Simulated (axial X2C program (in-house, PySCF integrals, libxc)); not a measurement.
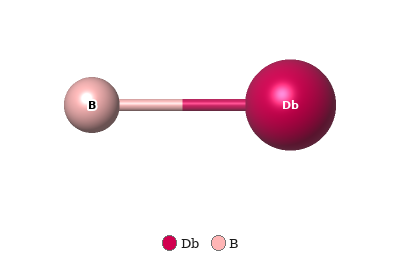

The molecule at the reference distance of 2.092 Å.

# Run report: DbB⁺, relativistic diatomic calculation

- system: DbB⁺, single determinant with M_S = 5/2 and |Λ| = 2 (not the lowest found).
- method: PBE0, spin-free X2C-1e, Db dyall-cv3z, B dyall-v3z (cores contracted) (axial X2C program (in-house, PySCF integrals, libxc))

### The program's output
```
spin-free X2C-1e  PBE0
basis functions 264  fitting functions 1219  grid points 5076
iter        total energy     max residual
   1     -39539.336945180     8.93e+01
   2     -39546.134452407     6.63e-02
   3     -39546.037146521     1.10e-01
   4     -39546.218999091     2.22e-02
   5     -39546.221234034     1.13e-02
   6     -39546.222739797     3.04e-03
   7     -39546.222820423     9.11e-04
   8     -39546.222829064     2.56e-04
   9     -39546.222829741     1.06e-05
  10     -39546.222829745     3.84e-06
  11     -39546.222829746     6.58e-07
converged
one-electron -53644.87344048  Coulomb 14598.19150448  exact exchange -155.14510092  xc functional -477.19600111  nuclear repulsion 132.80020829
```

### The points of the curve

```csv
R (Å),E (hartree),"dipole (D; origin at the first atom, positive when the second is positive)",highest filled (eV),lowest empty (eV)
1.966,−39546.214664,−0.62,−11.66,−9.06
2.029,−39546.220631,−0.56,−11.62,−9.03
2.092,−39546.222830,−0.47,−11.59,−9.07
2.165,−39546.221731,−0.33,−11.55,−9.12
2.238,−39546.217730,−0.16,−11.51,−9.17
2.333,−39546.209711,0.09,−11.45,−9.23
```

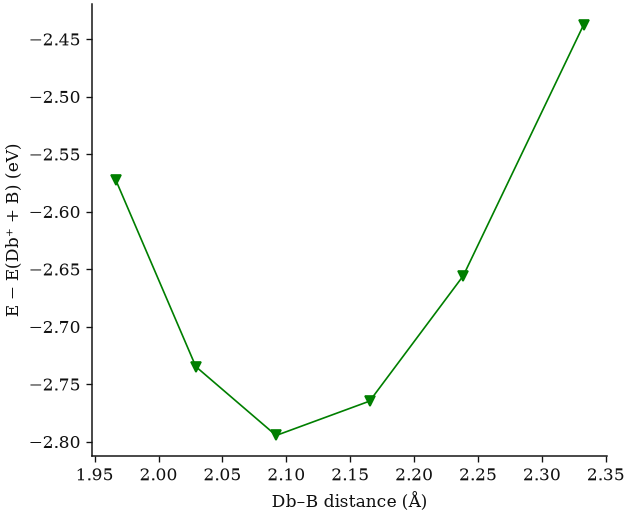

Energy at 6 bond lengths, for one set of occupations held fixed; the line joins the points. A polynomial of degree 4 through 6 points gives rₑ = 2.105 Å, ωₑ = 701.2 cm⁻¹, ωₑxₑ = 3.6 cm⁻¹ and Bₑ = 0.3597 cm⁻¹. The minimum lies 2.80 eV below Db⁺ + B, each computed as one determinant at the same level.

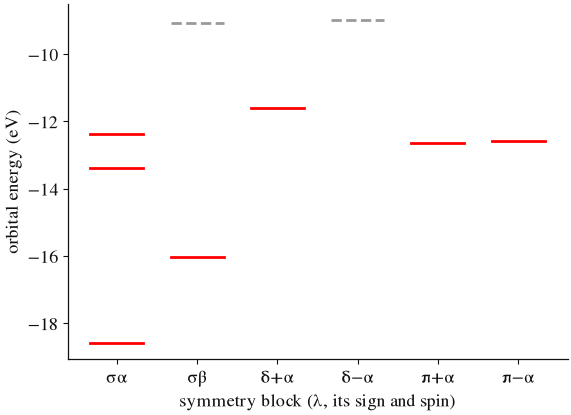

Orbital energies near the frontier at 2.09 Å, filled (solid) and empty (dashed); a label such as π−α means λ = −1 and α spin. The highest filled orbital (δ+α; 99 % Db d) lies at −11.59 eV, the lowest empty one (σβ; 48 % Db s, 15 % Db d) at −9.07 eV.

### Input file
```
{"zs": [105, 5], "q": 1, "bas": ["dyall-cv3z", "dyall-v3z"], "levels": ["PBE0", "HF", "B3LYP"], "cc": true, "r0": 2.34, "thr": -1.0, "nmax": 90, "npts": 10, "nst": 2, "ntry": 6}
```

The line is the task of a batch: nuclear charges, charge, bases, the levels to run, a first guess of the distance and further settings. This report covers PBE0 without spin-orbit coupling. The log is that of the reference distance 2.092 Å.

Launched within a batch (the task file carries these settings):
```bash
python <driver script> task.json out
```

### Summary

- outcome: converged
- bond length rₑ: 2.105 Å
- ωₑ: 701.2 cm⁻¹
- energy at the minimum: −39546.22289 hartree
- depth below the fragments: 2.80 eV
- largest ⟨S²⟩ along the curve: 8.76
- hardware: 1 thread of Arm Neoverse V1, 24 GiB of memory available, shared host
- wall time: 5.9 s

### Notes

To bear in mind: 6 of the 10 points asked for were kept.
